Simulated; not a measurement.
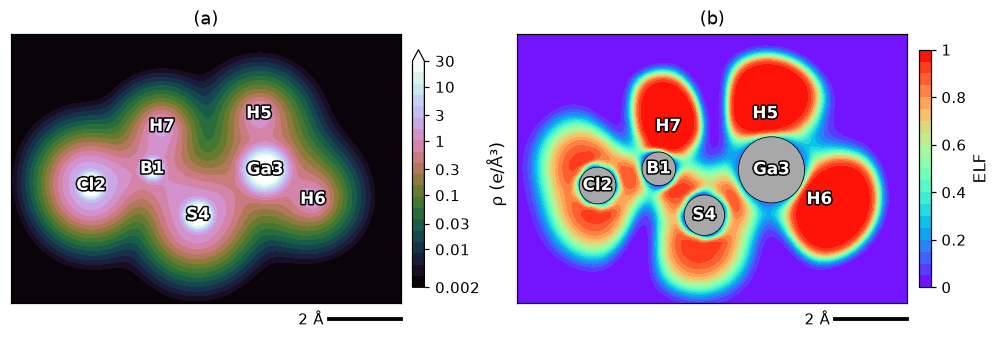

Figure 1: BClGaH3S. (a) total electron density; (b) electron localisation function on the molecular plane. Grey discs cover the atomic cores in the ELF map.

Geometry: B3LYP-D3(BJ)/def2-SVP.

All numbers below come from an electronic-structure code, isolated molecule in a Gaussian basis; Kohn-Sham density functional theory, functional PBE0.

Input file:

```
crystal:
  periodic: [false, false, false]
  atoms:
    - {symbol: B, position_ang: [0.486224, -1.335192, -0.414644]}
    - {symbol: Cl, position_ang: [0.622659, -3.019449, -0.906112]}
    - {symbol: Ga, position_ang: [-0.586021, 1.466174, 0.458519]}
    - {symbol: S, position_ang: [-1.145115, -0.634299, -0.111025]}
    - {symbol: H, position_ang: [0.930608, 1.840528, 0.470027]}
    - {symbol: H, position_ang: [-1.806435, 2.382718, 0.799730]}
    - {symbol: H, position_ang: [1.498070, -0.700481, -0.296496]}
basis:
  gaussian: {orbitals: def2-TZVPD}
hamiltonian: {xc: pbe0}
output: {forces: true, orbitals: {seedname: orbitals}}
```

Launched as:

```sh
dft run input.yaml --threads 2 --pin off --max-ram 4350MiB --events-out events.jsonl --progress --plain --runs-dir runs
```

**What does the map show?**

The section cuts through B, Cl, Ga, S and H sites. B–Cl (1.76 Å): ρ is about 1.3 e/Å³ halfway; the ELF peaks at about 0.90 between the atoms; a shared but strongly polarised pair. B–S (1.80 Å): ρ is about 1.2 e/Å³ halfway; the ELF peaks at about 0.95 between the atoms, as expected for a covalent bond. Ga–S (2.25 Å): ρ is about 0.66 e/Å³ halfway; the ELF peaks at about 0.90 in the valence shell of S, 0.9 Å from its nucleus, and is about 0.70 at the midpoint. B–H (1.20 Å): ρ at the midpoint is about 1.3 e/Å³; the ELF climbs to about 1 towards the hydrogen, as it does in any bond to H: a covalent bond by its length. Ga–H (1.56 Å): the density is about 1 e/Å³ at the midpoint; the ELF climbs to about 1 towards the hydrogen. The ELF also peaks beside S4 and Cl2, away from the bonds: lone-pair regions.

The run behind this (7 atoms in its input) needed 4.8 s on 2 threads of Intel Xeon 6975P-C (Granite Rapids). The host was shared, and the program was a development build.
